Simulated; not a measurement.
## Molecular dynamics of SiN$_{3}$H$_{7}$O (part 1 of 2)

- system: SiN$_{3}$H$_{7}$O
- method: RKS r2SCAN-D4/STO-3G

It belongs to a series of runs on one base structure; here: dynamics from the last frame of an earlier run. Figures and captions count atoms from 1; the log counts them from 0 in places.

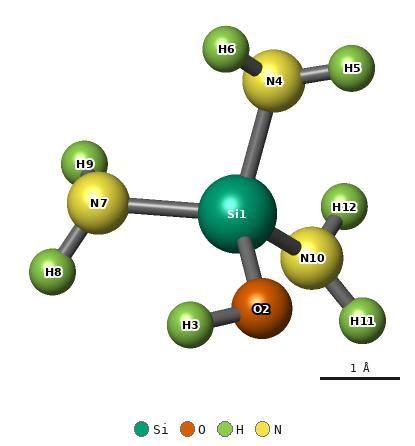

Figure 1. The starting structure (ball-and-stick view, seen at a tilt; atoms are numbered from 1 in the order of the input).

### Input file
```yaml
crystal:
  periodic: [false, false, false]
  atoms:
    - { symbol: Si, position_ang: [-0.129948, -0.071876, -0.072946] }
    - { symbol: O, position_ang: [-0.368067, -0.470462, 1.555459] }
    - { symbol: H, position_ang: [-0.589289, 0.433829, 2.077106] }
    - { symbol: "N", position_ang: [1.475494, 0.016417, -0.836406] }
    - { symbol: H, position_ang: [2.107883, -0.808913, -0.662605] }
    - { symbol: H, position_ang: [1.974031, 0.862902, -0.448112] }
    - { symbol: "N", position_ang: [-0.724485, 1.60436, -0.304202] }
    - { symbol: H, position_ang: [-1.687134, 1.879262, 0.070365] }
    - { symbol: H, position_ang: [-0.868621, 1.726834, -1.333166] }
    - { symbol: "N", position_ang: [-0.93482, -1.400144, -0.843291] }
    - { symbol: H, position_ang: [-1.366627, -2.247459, -0.439441] }
    - { symbol: H, position_ang: [-0.641374, -1.748826, -1.791034] }
basis:
  gaussian: { orbitals: STO-3G }
hamiltonian:
  xc: r2scan
  dispersion: d4
md:
  timestep: 0.5
  n_steps: 100
  ensemble: nvt_langevin
  temperature: 400.0
  initial_velocities: maxwell_boltzmann
  seed: 572559
  friction: 0.001
```

Hardware: 1 thread of Arm Neoverse V2, 24 GiB of memory available, shared host.

Command:
```bash
dft run input.yaml --threads 1 --pin off --max-ram 2048MiB --backend cpu --events-out ev --progress --plain --runs-dir out
```

### Log
```
Engine: dft, aarch64-unknown-linux-gnu
Functional definition: r2SCAN
  parameter k0 = 0.174
  parameter k1 = 0.065
  parameter a1 = 4.9479
  exchange = r2scan_x(k0 = k0, k1 = k1, a1 = a1)
  correlation = r2scan_c
515 factors; integrals over basis functions are off by at most 1.2e-5 eV
mean field evaluation 1: about -14322.6650 eV, gradient 3.7e1 eV
mean field evaluation 2: about -14322.3607 eV, gradient 3.8e1 eV
mean field evaluation 4: about -14326.8925 eV, gradient 1.6e0 eV
mean field evaluation 8: about -14326.8127 eV, gradient 5.4e-2 eV
mean field -14326.81272862 eV, -526.5006567144 hartree, gradient 5.8e-6 eV, S^2 0.000000; 0 other end points of the search recorded, 0 dependent functions left out
the calculation of the forces begins
reference -14326.81273546 eV, -526.5006569658 hartree; 25, 25 occupied and 11, 11 virtual orbitals, 515 factors
md step     0: t =     0.00 fs  T =   366.7 K  F+E_penalty+E_count = -14326.87482897 eV  E_kin = 0.568744 eV  (23 SCF iters)
these checks for a lower state are left out or cut short: starts, cluster_reference, orbital_swaps, neighbouring_geometries, increment
515 factors; integrals over basis functions are off by at most 1.2e-5 eV
mean field evaluation 16: about -14326.8981 eV, gradient 8.9e-1 eV
mean field -14326.81545659 eV, -526.5007569655 hartree, gradient 2.0e-5 eV, S^2 0.000000; 0 other end points of the search recorded, 0 dependent functions left out
the calculation of the forces begins
reference -14326.81546342 eV, -526.5007572165 hartree; 25, 25 occupied and 11, 11 virtual orbitals, 515 factors
md step     1: t =     0.50 fs  T =   374.6 K  F+E_penalty+E_count = -14326.87756216 eV  E_kin = 0.580980 eV  (25 SCF iters)
[... from here on the SCF iterations and repeated set-up lines of each step are left out, up to the last step ...]
md step     2: t =     1.00 fs  T =   374.8 K  F+E_penalty+E_count = -14326.88408710 eV  E_kin = 0.581380 eV  (25 SCF iters)
md step     3: t =     1.50 fs  T =   376.6 K  F+E_penalty+E_count = -14326.89657466 eV  E_kin = 0.584142 eV  (25 SCF iters)
md step     4: t =     2.00 fs  T =   388.1 K  F+E_penalty+E_count = -14326.91731195 eV  E_kin = 0.601988 eV  (25 SCF iters)
md step     5: t =     2.50 fs  T =   397.3 K  F+E_penalty+E_count = -14326.94325306 eV  E_kin = 0.616253 eV  (24 SCF iters)
md step     6: t =     3.00 fs  T =   409.9 K  F+E_penalty+E_count = -14326.96672291 eV  E_kin = 0.635755 eV  (25 SCF iters)
md step     7: t =     3.50 fs  T =   417.3 K  F+E_penalty+E_count = -14326.98037815 eV  E_kin = 0.647211 eV  (25 SCF iters)
md step     8: t =     4.00 fs  T =   421.1 K  F+E_penalty+E_count = -14326.97854343 eV  E_kin = 0.653196 eV  (25 SCF iters)
md step     9: t =     4.50 fs  T =   417.8 K  F+E_penalty+E_count = -14326.96010261 eV  E_kin = 0.648073 eV  (25 SCF iters)
md step    10: t =     5.00 fs  T =   396.7 K  F+E_penalty+E_count = -14326.92865084 eV  E_kin = 0.615391 eV  (25 SCF iters)
md step    11: t =     5.50 fs  T =   374.6 K  F+E_penalty+E_count = -14326.89131067 eV  E_kin = 0.581066 eV  (25 SCF iters)
md step    12: t =     6.00 fs  T =   351.4 K  F+E_penalty+E_count = -14326.85598058 eV  E_kin = 0.544995 eV  (25 SCF iters)
md step    13: t =     6.50 fs  T =   339.5 K  F+E_penalty+E_count = -14326.82666222 eV  E_kin = 0.526565 eV  (26 SCF iters)
md step    14: t =     7.00 fs  T =   327.1 K  F+E_penalty+E_count = -14326.80207172 eV  E_kin = 0.507410 eV  (26 SCF iters)
md step    15: t =     7.50 fs  T =   312.1 K  F+E_penalty+E_count = -14326.77967958 eV  E_kin = 0.484048 eV  (26 SCF iters)
md step    16: t =     8.00 fs  T =   296.8 K  F+E_penalty+E_count = -14326.75576531 eV  E_kin = 0.460312 eV  (26 SCF iters)
md step    17: t =     8.50 fs  T =   283.1 K  F+E_penalty+E_count = -14326.72665276 eV  E_kin = 0.439121 eV  (26 SCF iters)
md step    18: t =     9.00 fs  T =   257.7 K  F+E_penalty+E_count = -14326.69512480 eV  E_kin = 0.399744 eV  (23 SCF iters)
md step    19: t =     9.50 fs  T =   241.9 K  F+E_penalty+E_count = -14326.66860952 eV  E_kin = 0.375282 eV  (26 SCF iters)
md step    20: t =    10.00 fs  T =   237.5 K  F+E_penalty+E_count = -14326.65806886 eV  E_kin = 0.368331 eV  (26 SCF iters)
md step    21: t =    10.50 fs  T =   247.5 K  F+E_penalty+E_count = -14326.67369818 eV  E_kin = 0.383957 eV  (26 SCF iters)
md step    22: t =    11.00 fs  T =   272.7 K  F+E_penalty+E_count = -14326.71683440 eV  E_kin = 0.423022 eV  (26 SCF iters)
md step    23: t =    11.50 fs  T =   320.6 K  F+E_penalty+E_count = -14326.77956807 eV  E_kin = 0.497328 eV  (26 SCF iters)
md step    24: t =    12.00 fs  T =   359.0 K  F+E_penalty+E_count = -14326.84434440 eV  E_kin = 0.556829 eV  (26 SCF iters)
md step    25: t =    12.50 fs  T =   392.1 K  F+E_penalty+E_count = -14326.89468587 eV  E_kin = 0.608223 eV  (26 SCF iters)
md step    26: t =    13.00 fs  T =   416.6 K  F+E_penalty+E_count = -14326.92210400 eV  E_kin = 0.646255 eV  (26 SCF iters)
md step    27: t =    13.50 fs  T =   425.6 K  F+E_penalty+E_count = -14326.92917460 eV  E_kin = 0.660170 eV  (23 SCF iters)
md step    28: t =    14.00 fs  T =   423.9 K  F+E_penalty+E_count = -14326.92788581 eV  E_kin = 0.657488 eV  (25 SCF iters)
md step    29: t =    14.50 fs  T =   428.4 K  F+E_penalty+E_count = -14326.93175594 eV  E_kin = 0.664440 eV  (24 SCF iters)
md step    30: t =    15.00 fs  T =   437.9 K  F+E_penalty+E_count = -14326.94784343 eV  E_kin = 0.679217 eV  (24 SCF iters)
md step    31: t =    15.50 fs  T =   455.1 K  F+E_penalty+E_count = -14326.97472478 eV  E_kin = 0.705922 eV  (24 SCF iters)
md step    32: t =    16.00 fs  T =   464.0 K  F+E_penalty+E_count = -14327.00126216 eV  E_kin = 0.719709 eV  (24 SCF iters)
md step    33: t =    16.50 fs  T =   469.9 K  F+E_penalty+E_count = -14327.01263086 eV  E_kin = 0.728888 eV  (24 SCF iters)
md step    34: t =    17.00 fs  T =   465.7 K  F+E_penalty+E_count = -14326.99947707 eV  E_kin = 0.722389 eV  (24 SCF iters)
md step    35: t =    17.50 fs  T =   443.7 K  F+E_penalty+E_count = -14326.96212026 eV  E_kin = 0.688281 eV  (25 SCF iters)
md step    36: t =    18.00 fs  T =   410.9 K  F+E_penalty+E_count = -14326.91027451 eV  E_kin = 0.637368 eV  (25 SCF iters)
md step    37: t =    18.50 fs  T =   380.9 K  F+E_penalty+E_count = -14326.85878456 eV  E_kin = 0.590886 eV  (23 SCF iters)
md step    38: t =    19.00 fs  T =   364.1 K  F+E_penalty+E_count = -14326.82143216 eV  E_kin = 0.564822 eV  (26 SCF iters)
md step    39: t =    19.50 fs  T =   357.2 K  F+E_penalty+E_count = -14326.80746878 eV  E_kin = 0.554001 eV  (26 SCF iters)
md step    40: t =    20.00 fs  T =   360.4 K  F+E_penalty+E_count = -14326.81551157 eV  E_kin = 0.559089 eV  (26 SCF iters)
md step    41: t =    20.50 fs  T =   368.3 K  F+E_penalty+E_count = -14326.83239281 eV  E_kin = 0.571237 eV  (26 SCF iters)
md step    42: t =    21.00 fs  T =   372.6 K  F+E_penalty+E_count = -14326.83955820 eV  E_kin = 0.577948 eV  (26 SCF iters)
md step    43: t =    21.50 fs  T =   358.7 K  F+E_penalty+E_count = -14326.82314196 eV  E_kin = 0.556348 eV  (26 SCF iters)
md step    44: t =    22.00 fs  T =   330.2 K  F+E_penalty+E_count = -14326.78200774 eV  E_kin = 0.512118 eV  (25 SCF iters)
md step    45: t =    22.50 fs  T =   297.6 K  F+E_penalty+E_count = -14326.73032907 eV  E_kin = 0.461657 eV  (26 SCF iters)
md step    46: t =    23.00 fs  T =   273.3 K  F+E_penalty+E_count = -14326.68930966 eV  E_kin = 0.423936 eV  (25 SCF iters)
md step    47: t =    23.50 fs  T =   261.3 K  F+E_penalty+E_count = -14326.67381080 eV  E_kin = 0.405333 eV  (25 SCF iters)
md step    48: t =    24.00 fs  T =   274.2 K  F+E_penalty+E_count = -14326.68603507 eV  E_kin = 0.425386 eV  (26 SCF iters)
md step    49: t =    24.50 fs  T =   292.8 K  F+E_penalty+E_count = -14326.71563116 eV  E_kin = 0.454183 eV  (26 SCF iters)
md step    50: t =    25.00 fs  T =   313.4 K  F+E_penalty+E_count = -14326.74716924 eV  E_kin = 0.486158 eV  (26 SCF iters)
md step    51: t =    25.50 fs  T =   323.3 K  F+E_penalty+E_count = -14326.76466575 eV  E_kin = 0.501426 eV  (26 SCF iters)
md step    52: t =    26.00 fs  T =   326.0 K  F+E_penalty+E_count = -14326.76143442 eV  E_kin = 0.505702 eV  (26 SCF iters)
md step    53: t =    26.50 fs  T =   312.7 K  F+E_penalty+E_count = -14326.74214759 eV  E_kin = 0.485055 eV  (25 SCF iters)
md step    54: t =    27.00 fs  T =   296.0 K  F+E_penalty+E_count = -14326.71852234 eV  E_kin = 0.459167 eV  (26 SCF iters)
md step    55: t =    27.50 fs  T =   289.6 K  F+E_penalty+E_count = -14326.70683598 eV  E_kin = 0.449237 eV  (24 SCF iters)
md step    56: t =    28.00 fs  T =   299.8 K  F+E_penalty+E_count = -14326.72078036 eV  E_kin = 0.465069 eV  (25 SCF iters)
md step    57: t =    28.50 fs  T =   334.7 K  F+E_penalty+E_count = -14326.76401316 eV  E_kin = 0.519184 eV  (25 SCF iters)
md step    58: t =    29.00 fs  T =   376.5 K  F+E_penalty+E_count = -14326.82533576 eV  E_kin = 0.583991 eV  (25 SCF iters)
md step    59: t =    29.50 fs  T =   410.3 K  F+E_penalty+E_count = -14326.88404560 eV  E_kin = 0.636375 eV  (25 SCF iters)
md step    60: t =    30.00 fs  T =   426.3 K  F+E_penalty+E_count = -14326.92116461 eV  E_kin = 0.661166 eV  (25 SCF iters)
md step    61: t =    30.50 fs  T =   432.7 K  F+E_penalty+E_count = -14326.92953570 eV  E_kin = 0.671206 eV  (25 SCF iters)
md step    62: t =    31.00 fs  T =   426.5 K  F+E_penalty+E_count = -14326.91596616 eV  E_kin = 0.661537 eV  (25 SCF iters)
md step    63: t =    31.50 fs  T =   410.0 K  F+E_penalty+E_count = -14326.89594929 eV  E_kin = 0.635940 eV  (25 SCF iters)
md step    64: t =    32.00 fs  T =   399.5 K  F+E_penalty+E_count = -14326.88514619 eV  E_kin = 0.619605 eV  (25 SCF iters)
md step    65: t =    32.50 fs  T =   398.6 K  F+E_penalty+E_count = -14326.89056051 eV  E_kin = 0.618339 eV  (25 SCF iters)
md step    66: t =    33.00 fs  T =   409.2 K  F+E_penalty+E_count = -14326.90890716 eV  E_kin = 0.634660 eV  (25 SCF iters)
md step    67: t =    33.50 fs  T =   422.5 K  F+E_penalty+E_count = -14326.92753405 eV  E_kin = 0.655275 eV  (25 SCF iters)
md step    68: t =    34.00 fs  T =   424.2 K  F+E_penalty+E_count = -14326.93204568 eV  E_kin = 0.657994 eV  (25 SCF iters)
md step    69: t =    34.50 fs  T =   413.3 K  F+E_penalty+E_count = -14326.91407589 eV  E_kin = 0.641079 eV  (25 SCF iters)
md step    70: t =    35.00 fs  T =   392.8 K  F+E_penalty+E_count = -14326.87305622 eV  E_kin = 0.609215 eV  (25 SCF iters)
md step    71: t =    35.50 fs  T =   365.6 K  F+E_penalty+E_count = -14326.81643339 eV  E_kin = 0.567146 eV  (25 SCF iters)
md step    72: t =    36.00 fs  T =   324.5 K  F+E_penalty+E_count = -14326.75815579 eV  E_kin = 0.503357 eV  (25 SCF iters)
md step    73: t =    36.50 fs  T =   296.8 K  F+E_penalty+E_count = -14326.71362885 eV  E_kin = 0.460343 eV  (26 SCF iters)
md step    74: t =    37.00 fs  T =   285.8 K  F+E_penalty+E_count = -14326.69240548 eV  E_kin = 0.443233 eV  (26 SCF iters)
md step    75: t =    37.50 fs  T =   288.9 K  F+E_penalty+E_count = -14326.69397091 eV  E_kin = 0.448183 eV  (24 SCF iters)
md step    76: t =    38.00 fs  T =   297.9 K  F+E_penalty+E_count = -14326.70703563 eV  E_kin = 0.462097 eV  (26 SCF iters)
md step    77: t =    38.50 fs  T =   302.5 K  F+E_penalty+E_count = -14326.71536470 eV  E_kin = 0.469152 eV  (26 SCF iters)
md step    78: t =    39.00 fs  T =   301.0 K  F+E_penalty+E_count = -14326.70724764 eV  E_kin = 0.466840 eV  (26 SCF iters)
md step    79: t =    39.50 fs  T =   286.5 K  F+E_penalty+E_count = -14326.68147253 eV  E_kin = 0.444412 eV  (26 SCF iters)
md step    80: t =    40.00 fs  T =   269.3 K  F+E_penalty+E_count = -14326.64979419 eV  E_kin = 0.417764 eV  (26 SCF iters)
md step    81: t =    40.50 fs  T =   258.9 K  F+E_penalty+E_count = -14326.62871742 eV  E_kin = 0.401609 eV  (26 SCF iters)
md step    82: t =    41.00 fs  T =   269.1 K  F+E_penalty+E_count = -14326.63198498 eV  E_kin = 0.417370 eV  (26 SCF iters)
md step    83: t =    41.50 fs  T =   289.0 K  F+E_penalty+E_count = -14326.66215939 eV  E_kin = 0.448233 eV  (25 SCF iters)
md step    84: t =    42.00 fs  T =   319.7 K  F+E_penalty+E_count = -14326.70911279 eV  E_kin = 0.495825 eV  (26 SCF iters)
md step    85: t =    42.50 fs  T =   357.2 K  F+E_penalty+E_count = -14326.75863920 eV  E_kin = 0.554079 eV  (25 SCF iters)
md step    86: t =    43.00 fs  T =   391.0 K  F+E_penalty+E_count = -14326.79786095 eV  E_kin = 0.606417 eV  (25 SCF iters)
md step    87: t =    43.50 fs  T =   404.7 K  F+E_penalty+E_count = -14326.81955203 eV  E_kin = 0.627780 eV  (25 SCF iters)
md step    88: t =    44.00 fs  T =   397.2 K  F+E_penalty+E_count = -14326.82290835 eV  E_kin = 0.616167 eV  (25 SCF iters)
md step    89: t =    44.50 fs  T =   395.6 K  F+E_penalty+E_count = -14326.81544717 eV  E_kin = 0.613686 eV  (24 SCF iters)
md step    90: t =    45.00 fs  T =   396.7 K  F+E_penalty+E_count = -14326.80927909 eV  E_kin = 0.615323 eV  (24 SCF iters)
md step    91: t =    45.50 fs  T =   400.0 K  F+E_penalty+E_count = -14326.81473465 eV  E_kin = 0.620387 eV  (24 SCF iters)
md step    92: t =    46.00 fs  T =   418.1 K  F+E_penalty+E_count = -14326.83874643 eV  E_kin = 0.648476 eV  (24 SCF iters)
md step    93: t =    46.50 fs  T =   441.5 K  F+E_penalty+E_count = -14326.87806591 eV  E_kin = 0.684856 eV  (24 SCF iters)
md step    94: t =    47.00 fs  T =   464.6 K  F+E_penalty+E_count = -14326.92131270 eV  E_kin = 0.720676 eV  (24 SCF iters)
md step    95: t =    47.50 fs  T =   487.0 K  F+E_penalty+E_count = -14326.95250475 eV  E_kin = 0.755406 eV  (23 SCF iters)
md step    96: t =    48.00 fs  T =   488.5 K  F+E_penalty+E_count = -14326.95805226 eV  E_kin = 0.757763 eV  (23 SCF iters)
md step    97: t =    48.50 fs  T =   480.3 K  F+E_penalty+E_count = -14326.93721570 eV  E_kin = 0.745003 eV  (24 SCF iters)
md step    98: t =    49.00 fs  T =   460.7 K  F+E_penalty+E_count = -14326.90366176 eV  E_kin = 0.714625 eV  (24 SCF iters)
md step    99: t =    49.50 fs  T =   445.7 K  F+E_penalty+E_count = -14326.87491640 eV  E_kin = 0.691399 eV  (24 SCF iters)
these checks for a lower state are left out or cut short: starts, cluster_reference, orbital_swaps, neighbouring_geometries, increment
516 factors; integrals over basis functions are off by at most 1.9e-5 eV
mean field -14326.79916663 eV, -526.5001583202 hartree, gradient 1.3e-5 eV, S^2 0.000000; 0 other end points of the search recorded, 0 dependent functions left out
the calculation of the forces begins
reference -14326.79917327 eV, -526.5001585645 hartree; 25, 25 occupied and 11, 11 virtual orbitals, 516 factors
516 factors; integrals over basis functions are off by at most 1.9e-5 eV
mean field evaluation 800: about -14326.8497 eV, gradient 3.3e0 eV
mean field -14326.79916663 eV, -526.5001583202 hartree, gradient 1.3e-5 eV, S^2 0.000000; 1 other end points of the search recorded, 0 dependent functions left out
the calculation of the forces begins
reference -14326.79917327 eV, -526.5001585645 hartree; 25, 25 occupied and 11, 11 virtual orbitals, 516 factors
md step   100: t =    50.00 fs  T =   438.5 K  F+E_penalty+E_count = -14326.86129096 eV  E_kin = 0.680210 eV  (24 SCF iters)
```

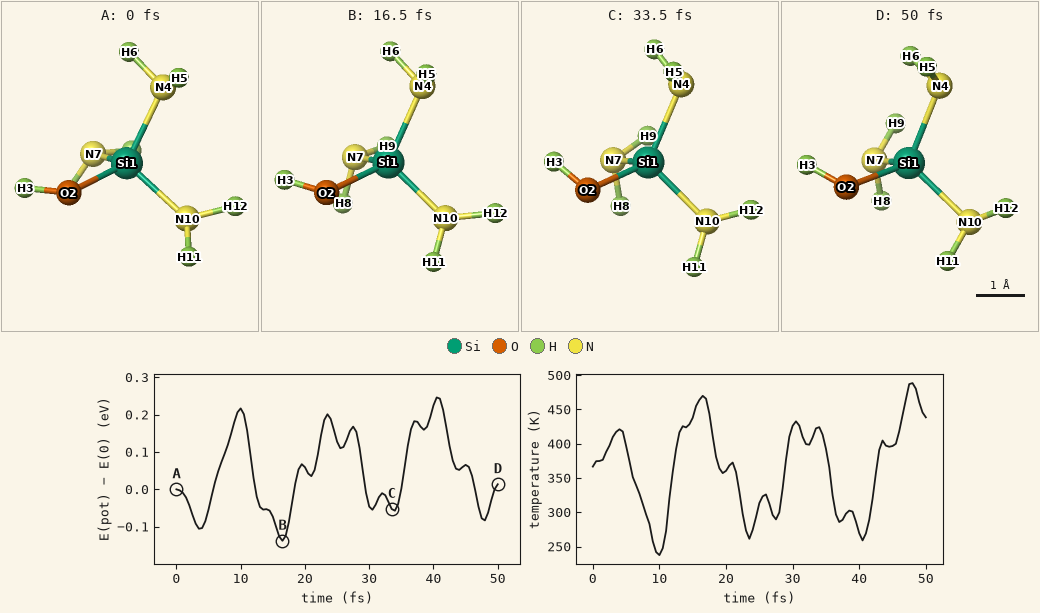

Figure 2. Frames of the molecular dynamics (ball-and-stick, seen at a tilt) above the curves, on which the letters mark them. The trajectory kept here has 101 frames over 50 fs. The temperature starts at 367 K, ranges from 237 to 489 K and averages 370 K over the second half. The potential energy ends 0.014 eV above its first value. After an unweighted best fit of the last frame on the first, the root-mean-square displacement is 0.46 Å.

```
Total energy: -14326.86129761 eV, -526.5024415916 hartree
Atom 0 at    -0.138528    -0.064441    -0.111846 Å, force     0.191192    -0.488775     2.253244 eV/Å
Atom 1 at    -0.248837    -0.258743     1.636714 Å, force    -0.422149    -2.536957    -2.041761 eV/Å
Atom 2 at    -0.088216     0.603888     2.079228 Å, force     0.312319     2.008717     0.218803 eV/Å
Atom 3 at     1.544692     0.069890    -0.698271 Å, force     0.362824     0.484667    -0.132836 eV/Å
Atom 4 at     2.307677    -0.222293    -0.021758 Å, force    -0.831543    -0.623815     0.106645 eV/Å
Atom 5 at     1.713694     1.100732    -0.646998 Å, force     0.110152     0.642390    -0.479091 eV/Å
Atom 6 at    -0.969866     1.441912    -0.442978 Å, force     1.425173     1.443649    -1.141616 eV/Å
Atom 7 at    -1.954034     1.344416    -0.736862 Å, force    -0.677438    -0.427065    -0.110108 eV/Å
Atom 8 at    -0.523180     1.951642    -1.279350 Å, force    -0.467103    -0.580470     0.948613 eV/Å
Atom 9 at    -0.957040    -1.461676    -0.840525 Å, force     1.774018     0.111939    -1.142037 eV/Å
Atom 10 at    -1.531426    -1.853512    -0.093115 Å, force    -0.867091    -1.036057     0.972868 eV/Å
Atom 11 at    -0.249268    -2.236406    -1.102496 Å, force    -0.910354     1.001777     0.547276 eV/Å
Dipole moment:     0.156301     0.124990     0.129573 e Å
```

The r2SCAN-D4/STO-3G dynamics run behind this (12 atoms in its input) needed 5.4 min on one thread of Arm Neoverse V2. The machine was shared, so the time is rough. The program was a development build.
